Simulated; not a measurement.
AlF2H

The calculation's input:

```
crystal:
  periodic: [false, false, false]
  atoms:
    - { symbol: Al, position_ang: [0.0, 0.0, 0.0] }
    - { symbol: H, position_ang: [1.104, 0.0, 1.3707] }
    - { symbol: F, position_ang: [1.8591, 0.0, 0.3402] }
    - { symbol: F, position_ang: [-1.4635, 0.0, -0.845] }
basis:
  gaussian: { orbitals: "6-31G*" }
hamiltonian:
  xc: hf
relax:
  f_tol: 0.15
  max_steps: 25
  restrain:
    - { distance: [1, 2], at: 2.12, k: 30.0 }
    - { distance: [0, 1], at: 1.56, k: 30.0 }
    - { distance: [0, 2], at: 1.69, k: 30.0 }
output:
  orbitals: {}
```

Launched as:

```sh
dft run input.yaml --threads 1 --pin off --max-ram 2048MiB --backend cpu --events-out ev --progress --plain --runs-dir out
```

The fields are those of the run's last geometry, not of the input's.

Not at a stationary point (largest force 1.9 eV/Å).

All numbers below come from RHF/6-31G* in the program.

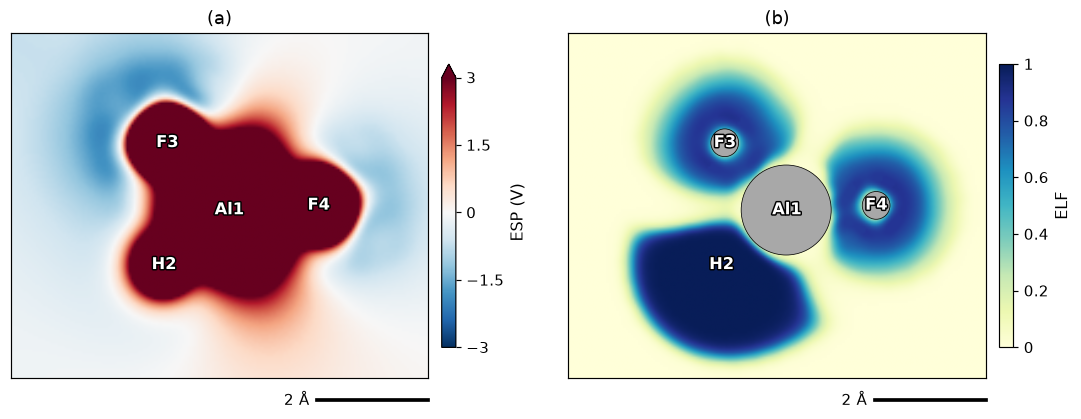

Figure 1. (a) molecular electrostatic potential; (b) ELF on the molecular plane. Grey discs cover the atomic cores in the ELF map.

### What does the map show?

Atoms in the plane: Al, H and F. Al–F (1.62 Å): the ELF peaks at about 0.85 in the valence shell of F, 0.5 Å from its nucleus, and is about 0.35 at the midpoint. Al–H (1.53 Å): the ELF climbs to about 1 towards the hydrogen. The ELF also peaks beside F4 and F3, away from the bonds: lone-pair regions. In this plane, outside the dense part of the molecule, the potential is most negative (−1.9 V) near F3.

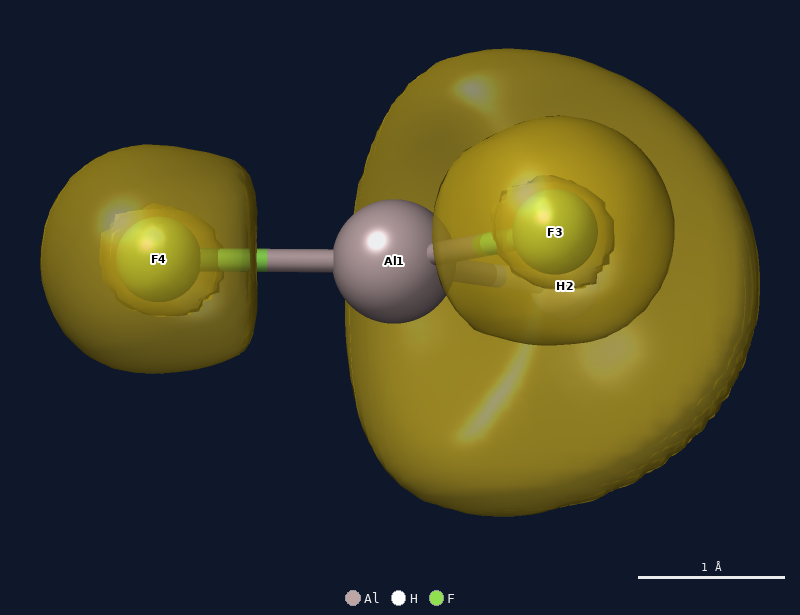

Figure 2. Isosurface of the ELF at 0.75 (yellow), seen from one side. Core shells and regions of very low density are left out.

### Where are the electrons localised?

At this value the surface marks out one region around a hydrogen nucleus and two regions wrapped around F (the valence shell of each).

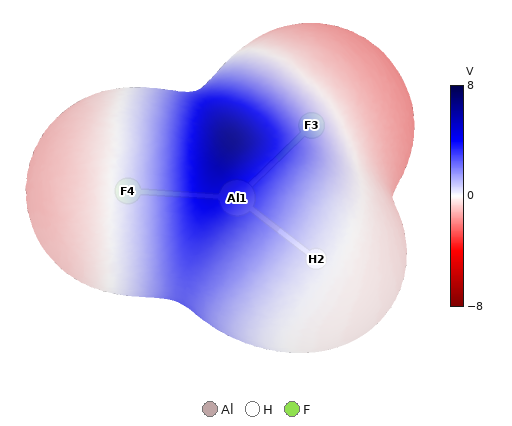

Figure 3. The electrostatic potential painted on the density surface at 0.002 e/bohr³, seen at a tilt; red is negative and blue positive.

### Where is the surface potential most negative and most positive?

The most negative region (about −1.6 V) lies over F3, the most positive (about +6.3 V) over Al1.

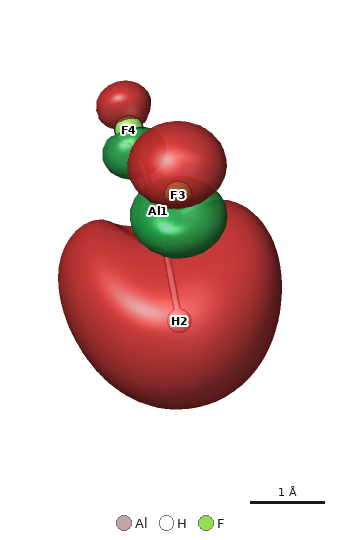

Figure 4. The HOMO at ±0.1 Å⁻³ᐟ² (green and red are the two phases), seen at an oblique angle.

### What is the character of this orbital?

It lies mainly on H2 (about 50 %), Al1 (about 35 %) and F3 (about 15 %); it is symmetric in the molecular plane (an in-plane orbital: σ, lone-pair or in-plane π type). Its energy is −12.67 eV.

Cost: the run behind this (4 atoms in its input) took 6.8 s (wall time) on one thread of Arm Neoverse N1, with a peak memory of 0.093 GiB. The host was shared, and the program was a development build.
